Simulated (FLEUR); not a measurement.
## 1 ML Co on Os(0001), fcc site, 1 substrate layers: parallel and opposed starts

Wanted: the moments of 1 ML Co on Os(0001), fcc site, 1 substrate layers and the energy of each order that was tried.

Calculated with FLEUR MaX-R8.1; PBE; all-electron FLAPW film, Dirac cores, scalar-relativistic bands.

### Step 1. Set-up

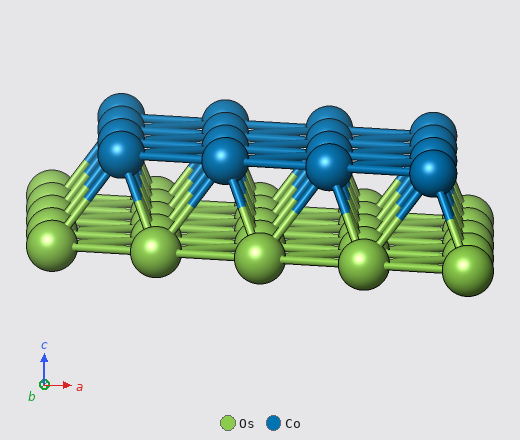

The starting structure, seen nearly edge on (osmium green, cobalt blue). 4×4×1 cells are drawn. Some periodic images of atoms are drawn too.

The cell holds 2 atoms: 1 Os and 1 Co. Its edges and angles: a = 2.734 Å, b = 2.734 Å, c = 16.087 Å, α = 90.0°, β = 90.0°, γ = 120.0°. Pseudomorphic film on a typed substrate lattice, hard-sphere layer spacings, unrelaxed. Vacuum lies along c.

As a file:

```cif
data_structure
_symmetry_space_group_name_H-M 'P 1'
_symmetry_Int_Tables_number 1
_cell_length_a 2.7341
_cell_length_b 2.7341
_cell_length_c 16.0874
_cell_angle_alpha 90.000
_cell_angle_beta 90.000
_cell_angle_gamma 120.000
_cell_volume 104.15
loop_
_atom_site_label
_atom_site_type_symbol
_atom_site_fract_x
_atom_site_fract_y
_atom_site_fract_z
_atom_site_occupancy
Os1 Os 0.00000 0.00000 0.43512 1
Co2 Co 0.66667 0.33333 0.56488 1
```

### Step 2. Run 1 (ferro +)

The parallel start is the test of whether parallel moments hold.

inpgen writes inp.xml from crystal.txt; cutoffs, mixing, functional, smearing and local orbitals are then set in the file. The k list default-1 (kpts.xml, not shown) is a Γ-centred 12×12×1 mesh; where the ranks do not divide the number of points, some are split in two of half the weight.

The input, inp.xml:

```
<?xml version="1.0" encoding="UTF-8" standalone="no"?>
<fleurInput fleurInputVersion="0.39">
   <comment>
      CoOs
   </comment>
   <calculationSetup>
      <cutoffs Kmax="3.6" Gmax="10.8" GmaxXC="10.8" numbands="0"/>
      <scfLoop itmax="120" minDistance="0.00002" maxIterBroyd="15" imix="Anderson" alpha="0.03" precondParam="0.0" spinf="2.0" sdNocoIR="T"/>
      <coreElectrons ctail="T" frcor="F" kcrel="0" coretail_lmax="0"/>
      <xcFunctional name="pbe" relativisticCorrections="F"/>
      <magnetism jspins="2"/>
      <soc l_soc="F" theta="0.0" phi="0.0" spav="F"/>
      <expertModes spex="0" secvar="F"/>
      <geometryOptimization l_f="F" forcealpha="1.0" forcemix="BFGS" epsdisp="0.00001" epsforce="0.00001"/>
      <ldaU l_linMix="F" mixParam="0.05" spinf="1.0"/>
   </calculationSetup>
   <cell>
      <bzIntegration valenceElectrons="31.0" mode="hist" fermiSmearingEnergy="0.00183747">
         <kPointListSelection listName="default-1"/>
         <xi:include xmlns:xi="http://www.w3.org/2001/XInclude" href="kpts.xml"> </xi:include>
      </bzIntegration>
      <xi:include xmlns:xi="http://www.w3.org/2001/XInclude" href="sym.xml"> </xi:include>
      <filmLattice scale="1.0" dVac="9.44" dTilda="11.94">
         <bravaisMatrixFilm>
            <row-1>    5.1667001356448914     0.0000000143052268</row-1>
            <row-2>   -2.5833500802096001     4.4744935640505812</row-2>
         </bravaisMatrixFilm>
         <vacuumEnergyParameters vacuum="1" spinUp="-.25" spinDown="-.25"/>
         <vacuumEnergyParameters vacuum="2" spinUp="-.25" spinDown="-.25"/>
      </filmLattice>
   </cell>
   <atomSpecies>
      <species name="Osmium (Os)" element="Os" atomicNumber="76">
         <mtSphere radius="2.35" gridPoints="777" logIncrement="0.017"/>
         <atomicCutoffs lmax="8" lnonsphr="6"/>
         <electronConfig flipSpins="F">
            <coreConfig>(1s1/2) (2s1/2) (2p1/2) (2p3/2) (3s1/2) (3p1/2) (3p3/2) (4s1/2) (3d3/2) (3d5/2) (4p1/2) (4p3/2) (5s1/2) (4d3/2) (4d5/2) (4f5/2) (4f7/2)</coreConfig>
            <valenceConfig>(5p1/2) (5p3/2) (6s1/2) (5d3/2) (5d5/2)</valenceConfig>
            <stateOccupation state="(5d3/2)" spinUp="1.200000" spinDown="1.200000"/>
            <stateOccupation state="(5d5/2)" spinUp="1.800000" spinDown="1.800000"/>
         </electronConfig>
         <energyParameters s="6" p="6" d="5" f="5"/>
         <lo type="SCLO" l="1" n="5" eDeriv="0"/>
      </species>
      <species name="Cobalt (Co2.000" element="Co" atomicNumber="27">
         <mtSphere radius="2.35" gridPoints="777" logIncrement="0.016"/>
         <atomicCutoffs lmax="8" lnonsphr="6"/>
         <electronConfig flipSpins="F">
            <coreConfig>(1s1/2) (2s1/2) (2p1/2) (2p3/2)</coreConfig>
            <valenceConfig>(3s1/2) (3p1/2) (3p3/2) (4s1/2) (3d3/2) (3d5/2)</valenceConfig>
            <stateOccupation state="(3d3/2)" spinUp="1.5" spinDown="1.3"/>
            <stateOccupation state="(3d5/2)" spinUp="3.0" spinDown="1.2"/>
         </electronConfig>
         <energyParameters s="4" p="4" d="3" f="4"/>
         <lo type="SCLO" l="0" n="3" eDeriv="0"/>
         <lo type="SCLO" l="1" n="3" eDeriv="0"/>
      </species>
   </atomSpecies>
   <atomGroups>
      <atomGroup species="Osmium (Os)">
         <filmPos label="                   1">.0000000000 .0000000000 -1.9722794132</filmPos>
         <force calculate="T" relaxXYZ="TTT"/>
      </atomGroup>
      <atomGroup species="Cobalt (Co2.000">
         <filmPos label="                   2">-1.000/3.000 1.000/3.000 1.9722794132</filmPos>
         <force calculate="T" relaxXYZ="TTT"/>
      </atomGroup>
   </atomGroups>
   <output dos="F" band="F" slice="F">
      <bandDOS minEnergy="-.5*Htr" maxEnergy="0.5*Htr" sigma="0.015" storeEVData="T"/>
      <plotting iplot="0" polar="F">
         <plot TwoD="T" vec1="  1.0  0.0  0.0" vec2="  0.0  1.0  0.0" vec3="  0.0  0.0  1.0" zero="  0.0  0.0 -0.5" file="plot"/>
      </plotting>
      <moessbauerParams electricFieldGradient="F" isomerShift="F" coreHyperfine="F" valenceHyperfine="F"/>
   </output>
</fleurInput>
```

The input, crystal.txt:

```
CoOs
&input film=T cartesian=F /
2.73409996739  0.00000000757  0.00000000000
-1.36704999025  2.36780002446  0.00000000000
0.00000000000  0.00000000000  1.00000000000
1.8897261246
1.0 1.0 1.0

2
76 0.00000000000  0.00000000000  -1.97227941323
27 0.66666666667  0.33333333333  1.97227941323 : 2.000

&kpt div1=12 div2=12 div3=1 gamma=T /
```

On the command line:

```bash
$ OMP_NUM_THREADS=1 inpgen -f crystal.txt > inpgen.log  # inp.xml is then edited as shown
$ OMP_NUM_THREADS=1 mpirun -n 2 fleur_MPI > fleur.log
```

What it wrote:

```text
Welcome to FLEUR        (www.flapw.de)
      MaX-Release 8.1          (www.max-centre.eu)

 ========== k-point set info ==========
 Selected k-point list: default-1
 k-point list type: mesh
 0 x 0 x 0
 Number of k points: 20

 ------------Calculation Setup---------------------------
 Number of MPI-tasks      :            2
 Number of PE/node        :            2
 Number of OMP-threads    :            1
 k-points in parallel     :            2
 pe's per k-point         :            1
 No of k-point loops      :           10
 Eigenvalue solver        :       lapack
 Number of basis functions:          234
 Approximate size of matrices (H+S) per k-point:         0.002 GB
 --------------------------------------------------------
 Iteration:     1   Distance:      14.29869802 me/bohr^3
 Iteration:     2   Distance:      14.45552836 me/bohr^3
 Iteration:     3   Distance:      14.25674553 me/bohr^3
 Iteration:     4   Distance:       8.29831511 me/bohr^3
 Iteration:     5   Distance:       7.29629990 me/bohr^3
 Iteration:     6   Distance:       4.03957781 me/bohr^3
 Iteration:     7   Distance:       3.33216386 me/bohr^3
 Iteration:     8   Distance:       1.66718537 me/bohr^3
 Iteration:     9   Distance:       1.71686411 me/bohr^3
 Iteration:    10   Distance:       0.89773687 me/bohr^3
[... 18 iterations left out ...]
 Iteration:    29   Distance:       0.00080215 me/bohr^3
 Iteration:    30   Distance:       0.00075941 me/bohr^3
 Iteration:    31   Distance:       0.00075123 me/bohr^3
 Iteration:    32   Distance:       0.00059605 me/bohr^3
 Iteration:    33   Distance:       0.00034359 me/bohr^3
 Iteration:    34   Distance:       0.00020716 me/bohr^3
 Iteration:    35   Distance:       0.00006341 me/bohr^3
 Iteration:    36   Distance:       0.00006826 me/bohr^3
 Iteration:    37   Distance:       0.00003408 me/bohr^3
 Iteration:    38   Distance:       0.00001069 me/bohr^3

 ********************************************************************
 Run finished successfully
 Stop message:
   all done
 ********************************************************************

--- out.xml (last complete iteration) ---
<iteration numberForCurrentRun="   38" overallNumber="   38">
         [... left out ...]
         <bandgap value="0.0369614933" units="eV"/>
         <sumValenceSingleParticleEnergies value="-36.7548414444" units="Htr"/>
         <FermiEnergy value="-0.1719512100" units="Htr"/>
         <valenceDensity>
            <mtCharges spin="1">
               <mtCharge atomType="1" total="5.8599511" s="0.2014218" p="3.0893361" d="2.5476787" f="0.0172801"/>
               <mtCharge atomType="2" total="8.8537759" s="1.1941671" p="3.1467763" d="4.5000411" f="0.0097484"/>
            </mtCharges>
            <mtCharges spin="2">
               <mtCharge atomType="1" total="5.7521270" s="0.2010075" p="3.0968602" d="2.4334490" f="0.0166590"/>
               <mtCharge atomType="2" total="7.0390177" s="1.1971663" p="3.1611582" d="2.6675899" f="0.0099990"/>
            </mtCharges>
            <spinDependentCharge spin="1" total="16.4337956" interstitial="1.5858021" mtSpheres="14.7137271" vacuum1="0.0463991" vacuum2="0.0878673"/>
            <spinDependentCharge spin="2" total="14.5662047" interstitial="1.6470412" mtSpheres="12.7911447" vacuum1="0.0484914" vacuum2="0.0795274"/>
            <totalCharge value="31.0000003047"/>
         </valenceDensity>
         [... left out ...]
         <allElectronCharges>
            <spinDependentCharge spin="1" total="52.4337955" interstitial="1.5887197" mtSpheres="50.7107927" vacuum1="0.0463991" vacuum2="0.0878840"/>
            <spinDependentCharge spin="2" total="50.5662047" interstitial="1.6499558" mtSpheres="48.7882134" vacuum1="0.0484914" vacuum2="0.0795441"/>
            <totalCharge value="103.0000002304"/>
         </allElectronCharges>
         <magneticMomentsInMTSpheres units="muBohr">
            <globalMagMoment atomType="1" vec="0.00000   0.00000   0.10782"/>
            <localMagMoment atomType="1" vec="0.00000   0.00000   0.10782"/>
            <globalMagMoment atomType="2" vec="0.00000   0.00000   1.81476"/>
            <localMagMoment atomType="2" vec="0.00000   0.00000   1.81476"/>
         </magneticMomentsInMTSpheres>
         <moessbauerParams unitsHFF="kG" unitsIS="e/bohr^3" unitsEFG="Htr/bohr^2">
         </moessbauerParams>
         <totalEnergy value="   -18675.3652799625" units="Htr">
            <sumOfEigenvalues value="   -11457.7259281489">
               <coreElectrons value="-11420.9710867045"/>
               <valenceElectrons value="-36.7548414444"/>
            </sumOfEigenvalues>
            <densityCoulombPotentialIntegral value="-31969.0436562540"/>
            <densityEffectivePotentialIntegral value="-32492.7773417519"/>
            <chargeDenXCDenIntegral value="-400.7063103906"/>
            <FockExchangeEnergyValence value="0.0000000000"/>
            <FockExchangeEnergyCore value="0.0000000000"/>
            <atomTypeDependentContributions atomType="1">
               <electronNucleiInteractionDifferentMTs value="21625.3099389531"/>
               <MadelungTerm value="-28.5414850647"/>
            </atomTypeDependentContributions>
            <atomTypeDependentContributions atomType="2">
               <electronNucleiInteractionDifferentMTs value="1667.1785497332"/>
               <MadelungTerm value="-4.1585812969"/>
            </atomTypeDependentContributions>
            <tkbTimesEntropy value="0.0007836078"/>
            <freeEnergy value="-18675.3660635703"/>
            <extrapolationTo0K value="-18675.3656717664"/>
         </totalEnergy>
         <densityConvergence units="me/bohr^3">
            <chargeDensity spin="1" distance="0.0000052104"/>
            <chargeDensity spin="2" distance="0.0000092010"/>
            <overallChargeDensity distance="0.0000106892"/>
            <spinDensity distance="0.0000104573"/>
         </densityConvergence>
      </iteration>
```

Wall time 52 s (2 MPI ranks of Arm Neoverse V1, shared host); peak memory 0.18 GiB.

Spin moment in the muffin-tin sphere by atom:

| atom | spin moment in the muffin-tin sphere (μB) |
| --- | --- |
| Os1 | 0.11 |
| Co2 | 1.81 |

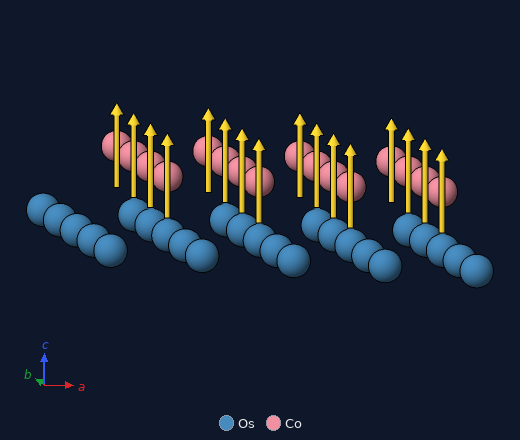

Spin moment in the muffin-tin sphere as arrows, the longest 1.81 μB. Up and down stand for the sign. Arrows give size and sign along the axis of quantisation, drawn up and down the page. 4×4×1 cells are drawn. Some periodic images of atoms are drawn too.

This step gave:

| Property | Result |
| --- | --- |
| free energy | -508182.5992 eV |
| program's band gap on this mesh (in a metal only a level spacing) | 0.03696 eV |
| magnetization | 1.868 μB |
| final state | ferromagnetic |

After 38 cycles the largest moment stands at 1.81 μB.

[end of part 1 of 3]

[Logs and program files are shortened in this print: banners, set-up blocks, solver, clock and traceback lines can be left out without a mark of their own.]

[Logs are printed without paths, hosts, clocks, repeated set-up lines and the standing remarks that a program may print on its own settings, such as how far it seeks lower states.]

[Hosts, paths, dates, database ids (printed as entryN), source tags and the programs' standing remarks are cut or masked in the printed files.]

[Where a cell is said to come from a database of computed structures, the database is the Materials Project.]
